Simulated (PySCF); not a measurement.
Geometry relaxation, with input and output: C$_{3}$H$_{7}$FSi

System: C$_{3}$H$_{7}$FSi.
Method: PBE0-D3(BJ)/def2-SVP geometry optimisation, gas phase (PySCF 2.14.0).

It belongs to a series of runs on one base structure; here: constitutional isomer.

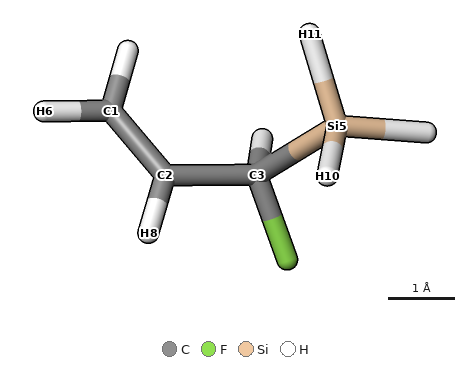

Figure 1. The input geometry (stick view, seen at a tilt; atoms are numbered from 1 in the order of the input).

Input
```
{"job": {"xc": "PBE0", "basis": "def2-SVP", "d3": "d3bj", "grid": 1, "shake": 0.01, "kind": "geom"}, "charge": 0, "multiplicity": 1}
C     -1.705360     0.572850     0.750630
C     -1.052740    -0.408960     0.216210
C     -0.012620    -0.253910    -0.825140
F      0.113570    -1.404670    -1.594160
Si     1.746490     0.014910    -0.035560
H     -2.458930     0.448900     1.519830
H     -1.566300     1.613400     0.422630
H     -1.190550    -1.416240     0.543660
H     -0.241070     0.560820    -1.495630
H      2.015990    -1.107590     0.874260
H      1.666200     1.276930     0.723770
H      2.725010     0.075260    -1.109530
```

The first line tells a small driver script what to run in PySCF; the rest is the geometry in Å.

Hardware: 1 CPU thread, shared host.

Command:
```bash
OMP_NUM_THREADS=1 python <driver script> task.json out
```

What the program printed
```
step   0  E = -507.20232915  max force = 0.046833
step   1  E = -507.20725024  max force = 0.004664
step   2  E = -507.20737732  max force = 0.001400
step   3  E = -507.20740549  max force = 0.001272
step   4  E = -507.20743894  max force = 0.001498
step   5  E = -507.20747593  max force = 0.001053
step   6  E = -507.20752765  max force = 0.001159
step   7  E = -507.20753692  max force = 0.000619
step   8  E = -507.20754043  max force = 0.000164
optimisation converged
```

Trajectory as extended XYZ (Å, eV, eV/Å), 9 frames, from step=0 to step=8
```
12
Properties=species:S:1:pos:R:3:forces:R:3 step=0 energy=-13801.67837
C    -1.7054    0.5728    0.7506   -1.3852   2.4083   0.8061
C    -1.0527   -0.4090    0.2162    1.2769  -1.1091  -1.2734
C    -0.0126   -0.2539   -0.8251    1.1234  -0.5938   0.4285
F     0.1136   -1.4047   -1.5942   -0.2059  -0.1532  -0.0308
Si    1.7465    0.0149   -0.0356   -1.2399   0.0465  -0.0462
H    -2.4589    0.4489    1.5198   -0.1070  -0.2154   0.3207
H    -1.5663    1.6134    0.4226    0.0530  -0.1333  -0.0291
H    -1.1905   -1.4162    0.5437   -0.1848  -1.0202   0.3520
H    -0.2411    0.5608   -1.4956   -0.1845   0.7130  -0.4666
H     2.0160   -1.1076    0.8743    0.1290  -0.3200   0.2335
H     1.6662    1.2769    0.7238    0.1545   0.3262   0.1838
H     2.7250    0.0753   -1.1095    0.5703   0.0511  -0.4785
12
Properties=species:S:1:pos:R:3:forces:R:3 step=1 energy=-13801.81228
C    -1.6271    0.6500    0.8885    0.1864  -0.2219  -0.1580
C    -0.9478   -0.3579    0.3300   -0.1251   0.0648   0.1459
C     0.0942   -0.2140   -0.7260   -0.1495   0.2399  -0.1421
F     0.1157   -1.3457   -1.5255    0.0564  -0.0850  -0.0412
Si    1.8311    0.0185    0.0432    0.1397  -0.0059  -0.0230
H    -2.3292    0.4750    1.7026   -0.0703  -0.0067   0.0784
H    -1.4911    1.6818    0.5558   -0.0151   0.0848  -0.0167
H    -1.0935   -1.3895    0.6818    0.0256   0.0956  -0.0148
H    -0.1337    0.6583   -1.3770    0.0629  -0.1271   0.1485
H     2.1204   -1.1270    0.9541   -0.0099  -0.0026   0.0094
H     1.8601    1.3000    0.8098   -0.0483  -0.0047   0.0081
H     2.8702    0.0753   -1.0312   -0.0528  -0.0311   0.0055
12
Properties=species:S:1:pos:R:3:forces:R:3 step=2 energy=-13801.81574
C    -1.6280    0.6518    0.8878    0.0188  -0.0188  -0.0412
C    -0.9449   -0.3513    0.3328   -0.0045  -0.0221   0.0028
C     0.0942   -0.2100   -0.7274   -0.0526   0.0720   0.0014
F     0.1207   -1.3445   -1.5261    0.0037  -0.0175  -0.0138
Si    1.8340    0.0136    0.0412    0.0452  -0.0044  -0.0015
H    -2.3270    0.4729    1.7078   -0.0011   0.0164   0.0000
H    -1.5084    1.6860    0.5479   -0.0087  -0.0003   0.0123
H    -1.0822   -1.3791    0.6910    0.0157   0.0058   0.0179
H    -0.1277    0.6615   -1.3720    0.0122  -0.0165   0.0188
H     2.1166   -1.1331    0.9533   -0.0043   0.0044   0.0032
H     1.8566    1.2952    0.8078   -0.0119  -0.0028   0.0056
H     2.8653    0.0620   -1.0381   -0.0125  -0.0163  -0.0052
12
Properties=species:S:1:pos:R:3:forces:R:3 step=3 energy=-13801.81650
C    -1.6272    0.6529    0.8824   -0.0654   0.0261   0.0366
C    -0.9430   -0.3544    0.3389    0.0336   0.0262  -0.0479
C     0.0914   -0.2061   -0.7242    0.0222  -0.0564   0.0405
F     0.1190   -1.3385   -1.5277   -0.0053  -0.0007  -0.0189
Si    1.8355    0.0100    0.0403   -0.0117  -0.0024  -0.0034
H    -2.3247    0.4866    1.7071    0.0141   0.0029  -0.0103
H    -1.5126    1.6836    0.5294   -0.0005  -0.0142   0.0025
H    -1.0707   -1.3791    0.7075    0.0087  -0.0057   0.0199
H    -0.1310    0.6668   -1.3630   -0.0105   0.0276  -0.0175
H     2.1160   -1.1404    0.9483   -0.0006   0.0029   0.0025
H     1.8578    1.2883    0.8124    0.0086  -0.0011   0.0004
H     2.8588    0.0555   -1.0453    0.0068  -0.0050  -0.0044
12
Properties=species:S:1:pos:R:3:forces:R:3 step=4 energy=-13801.81741
C    -1.6386    0.6558    0.8812   -0.0517   0.0770   0.0157
C    -0.9386   -0.3438    0.3440    0.0310  -0.0395  -0.0256
C     0.0925   -0.1998   -0.7222    0.0421  -0.0653   0.0522
F     0.1141   -1.3335   -1.5261   -0.0196   0.0180   0.0021
Si    1.8425    0.0020    0.0361   -0.0576  -0.0003  -0.0048
H    -2.3302    0.4878    1.7106    0.0172  -0.0196  -0.0138
H    -1.5444    1.6853    0.5196    0.0098  -0.0057  -0.0081
H    -1.0504   -1.3651    0.7259    0.0033  -0.0227   0.0214
H    -0.1267    0.6729   -1.3607   -0.0146   0.0522  -0.0331
H     2.1135   -1.1487    0.9464    0.0020  -0.0007   0.0012
H     1.8767    1.2808    0.8072    0.0223   0.0009  -0.0066
H     2.8589    0.0312   -1.0561    0.0156   0.0057  -0.0006
12
Properties=species:S:1:pos:R:3:forces:R:3 step=5 energy=-13801.81842
C    -1.6484    0.6622    0.8758   -0.0404   0.0202   0.0226
C    -0.9346   -0.3357    0.3531    0.0314  -0.0187  -0.0233
C     0.0922   -0.1943   -0.7168    0.0362  -0.0504   0.0131
F     0.1040   -1.3267   -1.5238   -0.0149   0.0201   0.0093
Si    1.8480   -0.0069    0.0314   -0.0542  -0.0046  -0.0037
H    -2.3327    0.4890    1.7097   -0.0008   0.0100  -0.0036
H    -1.5737    1.6884    0.5006    0.0145  -0.0127  -0.0103
H    -1.0310   -1.3524    0.7526    0.0000  -0.0075   0.0147
H    -0.1264    0.6810   -1.3536   -0.0074   0.0327  -0.0115
H     2.1120   -1.1596    0.9413    0.0028  -0.0029   0.0002
H     1.9019    1.2708    0.8031    0.0201   0.0036  -0.0106
H     2.8579    0.0090   -1.0673    0.0127   0.0102   0.0029
12
Properties=species:S:1:pos:R:3:forces:R:3 step=6 energy=-13801.81983
C    -1.6682    0.6711    0.8658    0.0128  -0.0167  -0.0185
C    -0.9259   -0.3238    0.3753   -0.0236   0.0062   0.0415
C     0.0906   -0.1845   -0.7032    0.0049  -0.0037  -0.0596
F     0.0807   -1.3109   -1.5201   -0.0024   0.0181   0.0192
Si    1.8578   -0.0260    0.0208   -0.0095  -0.0159   0.0061
H    -2.3457    0.5128    1.7078   -0.0025  -0.0060   0.0053
H    -1.6215    1.6832    0.4509    0.0083   0.0053  -0.0093
H    -0.9918   -1.3288    0.8112   -0.0015   0.0141  -0.0043
H    -0.1285    0.6989   -1.3321    0.0074  -0.0184   0.0300
H     2.1124   -1.1850    0.9257    0.0021  -0.0030  -0.0028
H     1.9556    1.2474    0.7951    0.0034   0.0081  -0.0124
H     2.8538   -0.0294   -1.0911    0.0006   0.0117   0.0048
12
Properties=species:S:1:pos:R:3:forces:R:3 step=7 energy=-13801.82008
C    -1.6709    0.6748    0.8625    0.0076  -0.0145  -0.0055
C    -0.9249   -0.3216    0.3818   -0.0094   0.0117   0.0162
C     0.0896   -0.1848   -0.6994    0.0010  -0.0096  -0.0318
F     0.0739   -1.3094   -1.5180   -0.0022   0.0085   0.0107
Si    1.8595   -0.0314    0.0184    0.0023  -0.0094   0.0077
H    -2.3479    0.5211    1.7059   -0.0032   0.0032   0.0038
H    -1.6263    1.6830    0.4377    0.0011   0.0026  -0.0032
H    -0.9872   -1.3230    0.8258   -0.0012   0.0064  -0.0024
H    -0.1293    0.7006   -1.3246    0.0053  -0.0089   0.0129
H     2.1153   -1.1921    0.9211    0.0014  -0.0006  -0.0025
H     1.9652    1.2421    0.7914   -0.0017   0.0050  -0.0065
H     2.8523   -0.0344   -1.0964   -0.0011   0.0057   0.0006
12
Properties=species:S:1:pos:R:3:forces:R:3 step=8 energy=-13801.82018
C    -1.6713    0.6791    0.8607    0.0024  -0.0010   0.0003
C    -0.9246   -0.3196    0.3863    0.0015   0.0053  -0.0031
C     0.0888   -0.1873   -0.6970   -0.0026  -0.0084   0.0028
F     0.0679   -1.3115   -1.5151   -0.0025  -0.0012   0.0018
Si    1.8604   -0.0363    0.0167    0.0053   0.0010   0.0038
H    -2.3484    0.5309    1.7051   -0.0002   0.0041  -0.0001
H    -1.6265    1.6843    0.4286   -0.0025   0.0005   0.0015
H    -0.9867   -1.3183    0.8357    0.0002  -0.0010   0.0014
H    -0.1287    0.6992   -1.3203    0.0022   0.0007  -0.0049
H     2.1189   -1.1972    0.9183    0.0010   0.0010  -0.0008
H     1.9687    1.2387    0.7872   -0.0035  -0.0001  -0.0004
H     2.8508   -0.0371   -1.1001   -0.0013  -0.0009  -0.0022
```

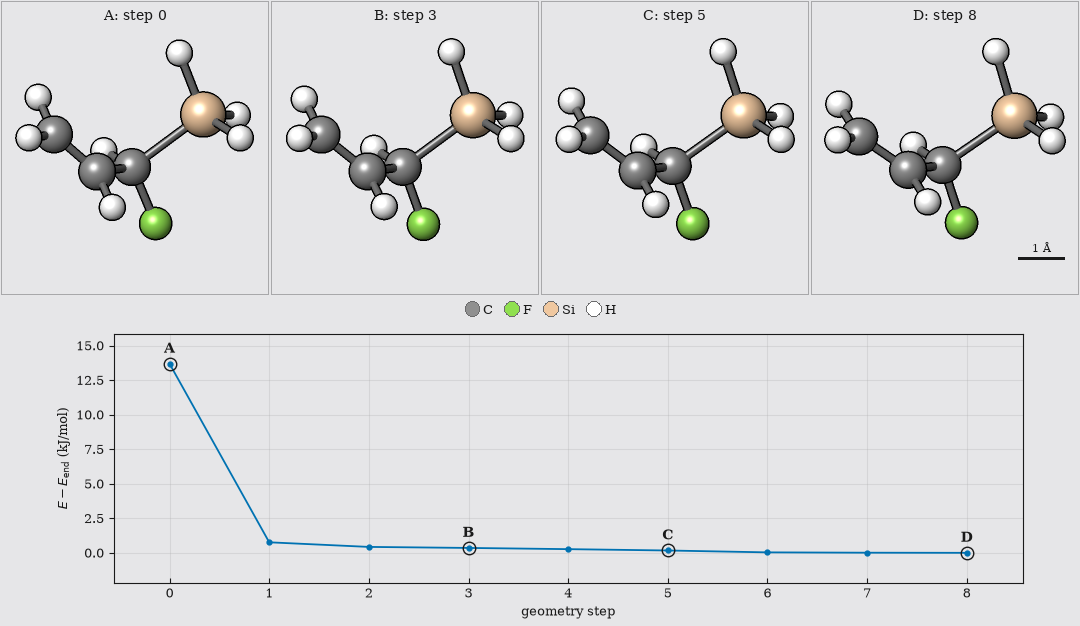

Figure 2. Frames of the relaxation (ball-and-stick view, seen at a tilt) above the curves, on which the letters mark them (steps are counted from 0).

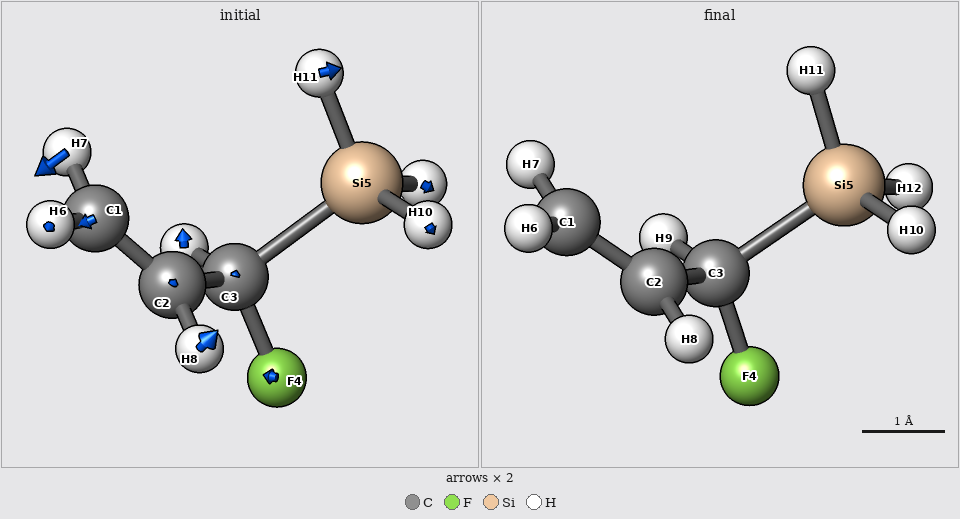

Figure 3. Before (left) and after (right) the relaxation, at one scale (ball-and-stick view, seen at a tilt). The blue arrows give the displacements, magnified 2 times. After 8 geometry steps the energy has fallen by 13.7 kJ/mol. Largest force component: 2.4 eV/Å at the start, 0.0084 eV/Å at the end. H7 moves most after the best rigid fit: 0.26 Å. By element the largest moves are H 0.26 Å, C 0.12 Å, F 0.10 Å, Si 0.04 Å. Among the contacts that change: C1–C2 1.294 → 1.334 Å, Si5–H12 1.454 → 1.493 Å, C3–Si5 1.947 → 1.916 Å, C2–H8 1.068 → 1.097 Å. Among the angles that change: H6–C1–H7 114.1° → 117.1°, C3–Si5–H11 106.1° → 109.1°, H11–Si5–H12 112.4° → 109.8°. (Atoms are counted from 1 in the order of the input.)

Key numbers

```tsv
quantity	value
outcome	converged
total energy	−507.207540 hartree
dipole moment	1.57 D
point group	C1
wall time	35 s
peak memory	0.45 GiB
```

Hardware used: one thread of Arm Neoverse V1. The machine was shared with other jobs.
